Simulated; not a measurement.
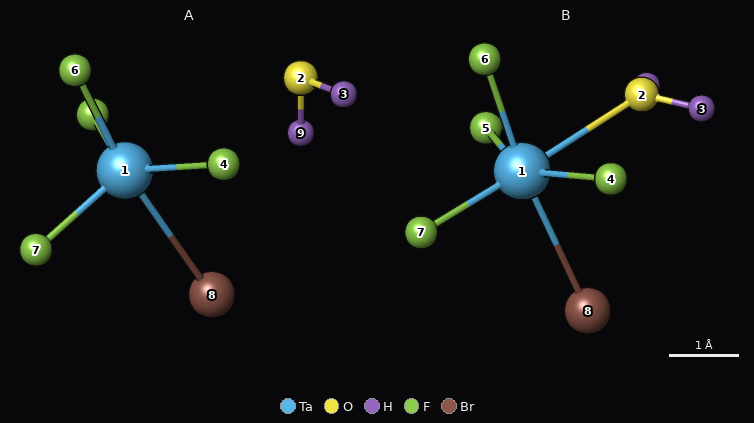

Two geometries of TaH$_{2}$OBrF$_{4}$, drawn at one scale. One is the start of a relaxation, the other its converged end. A ball-and-stick model, seen from a free direction.

Computed with an electronic-structure code, RKS LDA/def2-SVP. (no spin polarisation; force threshold 0.03 eV/Å; at most 50 steps)

Which of the two is the end point?

Answer. Structure B is the relaxed one. The run was meant to prepare an end point of a later path (reaction) calculation, from a guessed geometry; whether the relaxed structure still is that end point isn't judged here. Over 14 accepted moves (16 points after the start) the energy falls by 95.1 kJ/mol. Largest force component: 1.3 eV/Å at the start, 0.025 eV/Å at the end. The line search rejected the trial steps at points 7, 11 of the run, counted from 0. The atom that moves furthest after the best rigid fit is H9 (0.83 Å). By element the largest moves are H 0.83 Å, O 0.71 Å, F 0.58 Å, Ta 0.33 Å, Br 0.29 Å. Among the contacts that change: Ta1–O2 3.194 → 2.216 Å, Ta1–H3 3.446 → 2.807 Å, Ta1–H9 3.248 → 2.813 Å, Ta1–Br8 2.610 → 2.499 Å. New bonds form, among them: Ta1–O2 (3.19 → 2.22 Å). Bond angles that change, for instance: F4–Ta1–F5 135.6° → 149.6°, H3–O2–H9 103.0° → 110.5°, F4–Ta1–F7 112.3° → 105.2°.

Limits of the set-up: the start holds two separate molecules, 2.7 Å apart at their closest, whose relative position is a soft coordinate and is computed without a dispersion correction.

Time and hardware: the LDA/def2-SVP relaxation behind this (9 atoms in its input) took 16 s (wall time) on 4 threads of Intel Xeon 6975P-C (Granite Rapids), with a peak memory of 0.24 GiB. Launch command: `dft run input.yaml --threads 4 --pin off --max-ram 5120MiB --backend cpu --events-out ev --progress --plain --runs-dir out`. The host was shared, so the time is rough. The program was a development build.
